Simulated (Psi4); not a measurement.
**GaHClF (SMILES [F][GaH][Cl]): PBE/6-31G(d) (spherical functions, sweep point 4)**

Aim: the vertical ionisation energy of GaHClF at PBE/6-31G* (spherical functions, sweep point 4), from 2 runs. 

The calculation is run with Psi4 1.11.

1 further run of the same task is left out (it didn't finish).

## (1) The structure to begin with

The species is GaHClF (4 atoms), meant as a singlet with charge 0. As SMILES, `[F][GaH][Cl]`. The coordinates come from a PBE0-D4/def2-TZVP relaxation.

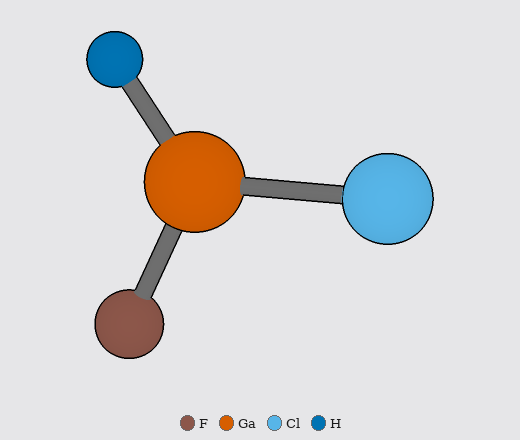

The structure, seen from a chosen angle (fluorine brown, gallium orange, chlorine blue, hydrogen blue).

## (2) The energy at PBE/6-31G(d) (spherical functions, sweep point 4)

clfgah.dat

```
memory 1.6 GB

molecule mol {
  F     -1.686800     0.040400     0.266300
  Ga     0.024200     0.133600    -0.059000
  Cl     1.066200    -1.658900     0.391700
  H      0.652000     1.424600    -0.619400
  units angstrom
  symmetry c1
}

set basis 6-31G*
set puream true
set scf_type pk
set dft_radial_points 99
set dft_spherical_points 590

energy_value, wavefunction = energy("pbe", return_wfn=True)
```

Launch:

```console
psi4 -i clfgah.dat -o clfgah.out -n 1
```

clfgah.out:

```text
[...]
  Running in c1 symmetry.
[...]
  Nuclear repulsion =  256.152621511389611
[...]
  Multiplicity = 1
[...]
  Nalpha       = 29
  Nbeta        = 29
[...]
    Number of basis functions: 66
[...]
   @RKS iter   1: -2482.55955233207624   -1.04187e+00   4.68951e-02 DIIS/ADIIS
[...]
   @RKS iter  10: -2484.70248785819831   -3.72190e-07   7.02586e-07 DIIS
[...]
    Orbital Energies [Eh]
    ---------------------
    Doubly Occupied:
       1A   -370.980930     2A   -100.660620     3A    -45.409407
       4A    -40.257853     5A    -40.253773     6A    -40.252945
       7A    -24.242341     8A     -9.176438     9A     -6.998494
      10A     -6.992513    11A     -6.991196    12A     -5.344967
      13A     -3.676072    14A     -3.667239    15A     -3.664962
      16A     -1.039215    17A     -0.801608    18A     -0.786720
      19A     -0.785699    20A     -0.784708    21A     -0.777936
      22A     -0.731727    23A     -0.444859    24A     -0.357793
      25A     -0.354256    26A     -0.333954    27A     -0.305429
      28A     -0.298084    29A     -0.287762
[...]
  @RKS Final Energy: -2484.70248785819831
   => Energetics <=
    Nuclear Repulsion Energy =            256.1526215113896114
    One-Electron Energy =               -3968.6043708869792681
    Two-Electron Energy =                1341.3116268649905578
    DFT Exchange-Correlation Energy =    -113.5623653475990267
    Empirical Dispersion Energy =           0.0000000000000000
    VV10 Nonlocal Energy =                  0.0000000000000000
    Total Energy =                      -2484.7024878581983103
[...]
 Multipole Moments:
 ------------------------------------------------------------------------------------
     Multipole            Electronic (a.u.)      Nuclear  (a.u.)        Total (a.u.)
 ------------------------------------------------------------------------------------
 L = 1.  Multiply by 2.5417464519 to convert [e a0] to [Debye]
 Dipole X            :         -1.1389997            1.5237224            0.3847227
 Dipole Y            :          1.4633225           -0.8657645            0.5975580
 Dipole Z            :         -0.3184984            0.0430825           -0.2754159
 Magnitude           :                                                    0.7621948
[...]
```

It took 4.2 s on 1 thread of AMD EPYC 9R45 (Zen 5), shared host; peak memory 0.59 GiB.

## (3) The doublet cation

calc.inp

```
memory 1.6 GB

molecule mol {
  1 2
  F     -1.686800     0.040400     0.266300
  Ga     0.024200     0.133600    -0.059000
  Cl     1.066200    -1.658900     0.391700
  H      0.652000     1.424600    -0.619400
  symmetry c1
}

set globals {
  basis                6-31G*
  reference            uks
  puream               true
  scf_type             pk
  dft_radial_points    99
  dft_spherical_points 590
  maxiter              150
}

energy("pbe")
```

Launch:

```console
psi4 -i calc.inp -o calc.out -n 1
```

calc.out:

```text
[...]
  Running in c1 symmetry.
[...]
  Nuclear repulsion =  256.152621511389611
[...]
  Multiplicity = 2
[...]
  Nalpha       = 29
  Nbeta        = 28
[...]
    Number of basis functions: 66
[...]
   @UKS iter   1: -2482.01723410267005   -4.99547e-01   4.72932e-02 DIIS/ADIIS
[...]
   @UKS iter  18: -2484.28223301443359   -1.05015e-08   1.94202e-07 DIIS
[...]
   @S^2 Observed:                7.534297157E-01
[...]
    Orbital Energies [Eh]
    ---------------------
    Alpha Occupied:
       1A   -371.253123     2A   -100.968881     3A    -45.681261
       4A    -40.528546     5A    -40.526291     6A    -40.525357
       7A    -24.510466     8A     -9.482677     9A     -7.309000
      10A     -7.300044    11A     -7.294459    12A     -5.615364
      13A     -3.943771    14A     -3.938955    15A     -3.936404
      16A     -1.299804    17A     -1.080265    18A     -1.057131
      19A     -1.054920    20A     -1.052745    21A     -1.047372
      22A     -1.019380    23A     -0.708187    24A     -0.629994
      25A     -0.617587    26A     -0.584967    27A     -0.583968
      28A     -0.570305    29A     -0.567408
    Alpha Virtual:
[...]
  @UKS Final Energy: -2484.28223301443359
   => Energetics <=
    Nuclear Repulsion Energy =            256.1526215113896114
    One-Electron Energy =               -3952.6866439700106639
    Two-Electron Energy =                1325.4552093688516834
    DFT Exchange-Correlation Energy =    -113.2034199246640469
    Empirical Dispersion Energy =           0.0000000000000000
    VV10 Nonlocal Energy =                  0.0000000000000000
    Total Energy =                      -2484.2822330144335865
[...]
 Multipole Moments:
 ------------------------------------------------------------------------------------
     Multipole            Electronic (a.u.)      Nuclear  (a.u.)        Total (a.u.)
 ------------------------------------------------------------------------------------
 L = 1.  Multiply by 2.5417464519 to convert [e a0] to [Debye]
 Dipole X            :         -0.5716469            1.5237224            0.9520755
 Dipole Y            :          1.1862635           -0.8657645            0.3204989
 Dipole Z            :         -0.3183362            0.0430825           -0.2752537
 Magnitude           :                                                    1.0416006
[...]
```

Wall time 9 s (1 thread of AMD EPYC 9R45 (Zen 5), shared host); peak memory 0.59 GiB.

## (4) Results

At PBE/6-31G* (spherical functions, sweep point 4):

| quantity | value |
| --- | --- |
| singlet GaHClF: total energy | -2484.70249 Eh |
| singlet GaHClF: dipole moment | 1.94 D |
| singlet GaHClF: HOMO energy | -7.83 eV |
| singlet GaHClF: LUMO energy | -2.26 eV |
| singlet GaHClF: HOMO–LUMO gap | 5.57 eV |
| doublet cation: total energy | -2484.28223 Eh |
| doublet cation: HOMO energy (highest over α and β) | -15.06 eV |
| doublet cation: LUMO energy (lowest over α and β) | -14.89 eV |
| doublet cation: ⟨S²⟩ | 0.753 |
| vertical ionisation energy (to the doublet cation) | 11.436 eV |

The vertical ionisation energy comes to 11.44 eV (1103 kJ/mol). The negative HOMO energy of the first species, 7.83 eV, lies 3.61 eV below that difference.
